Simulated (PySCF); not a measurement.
C6H7F

Input file:

```
{"job": {"kind": "nmr", "xc": "PBE0", "basis": "pcSseg-1"}, "charge": 0, "multiplicity": 1}
C      2.739358    -1.026215     0.650947
C      2.006473    -0.102267     0.424824
C      1.187768     1.028322     0.203270
F      1.715267     2.193044     0.665916
C     -0.000235     1.038135    -0.394586
C     -0.678050    -0.176880    -0.931630
C     -1.980215    -0.455217    -0.179263
H      3.362519    -1.849954     0.834454
H     -0.525169     1.978317    -0.483734
H     -0.907579    -0.014342    -1.988508
H     -0.013024    -1.038382    -0.851371
H     -1.774907    -0.660724     0.868538
H     -2.646745     0.402060    -0.237658
H     -2.486138    -1.316369    -0.608344
```

Command:

```sh
OMP_NUM_THREADS=1 python probes_run.py task.json out
```

Geometry: GFN2-xTB.

These are results of PBE0/pcSseg-1, SCF density, gas phase, non-relativistic in PySCF, not measurements.

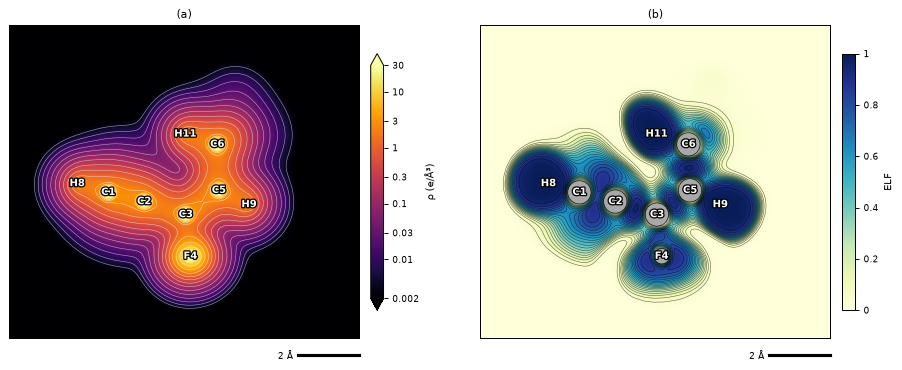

Figure 1. (a) total electron density; (b) electron localisation function on the plane of atoms C2, C3 and F4. Grey discs cover the atomic cores in the ELF map.

Question: Read the bonding off the picture.

Answer: The plane passes through C, F and H nuclei.
C–C (1.20 Å): the density is about 2.7 e/Å³ at the midpoint; the ELF peaks at about 0.85 between the atoms; a multiple bond.
C–F (1.36 Å): ρ is about 2.2 e/Å³ halfway, with its minimum of 1.7 e/Å³ about 0.5 Å from C; the ELF peaks at about 0.85 between the atoms; a shared but strongly polarised pair.
C–H (1.05 Å): ρ at the midpoint is about 2.1 e/Å³; the ELF climbs to about 1 towards the hydrogen, as it does in any bond to H: a covalent bond by its length.
C–C (1.33 Å): ρ at the midpoint is about 2.3 e/Å³; the ELF peaks at about 0.95 between the atoms (a multiple bond).
The ELF also peaks beside F4, away from the bonds: lone-pair regions.

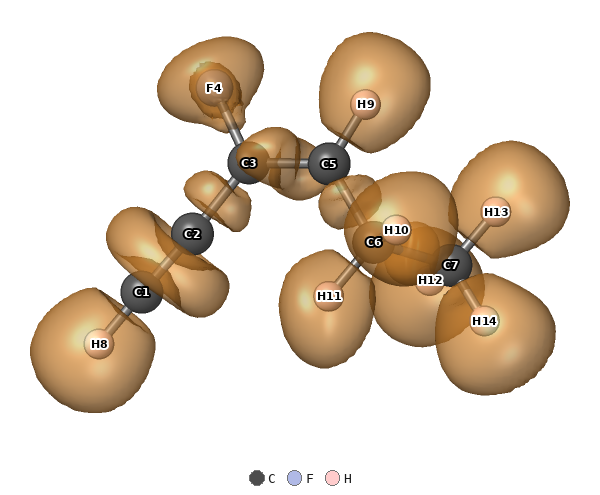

Figure 2. Isosurface of the ELF at 0.75 (orange), seen at a tilt. Core shells and regions of very low density are left out.

Question: What do the ELF domains correspond to?

Answer: The ELF exceeds this value in five regions between bonded C–C atoms (shared pairs), seven regions around hydrogen nuclei and one region on F in which the atom's valence shell and bonds are merged.

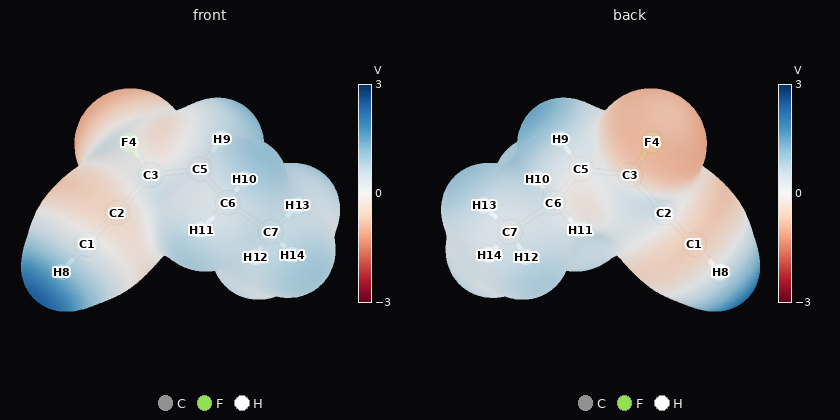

Figure 3. The electrostatic potential painted on the density surface at 0.004 e/bohr³, seen from the front and from behind; the colour scale runs from red (negative) to blue (positive).

Question: Where is the surface potential most negative and most positive?

Answer: The most negative region (about −1.1 V, or −25 kcal/mol for a unit charge) lies over F4, the most positive (about +2.3 V, or +53 kcal/mol for a unit charge) over H8.

Question: What dipole moment does the calculation give?

Answer: Its dipole moment is 2.12 D.

Time and hardware: the PBE0/pcSseg-1 NMR shielding run behind this (14 atoms in its input) took 34 s on one thread of Arm Neoverse N1, with a peak memory of 0.68 GiB. The host was shared with other jobs, which can slow a run.
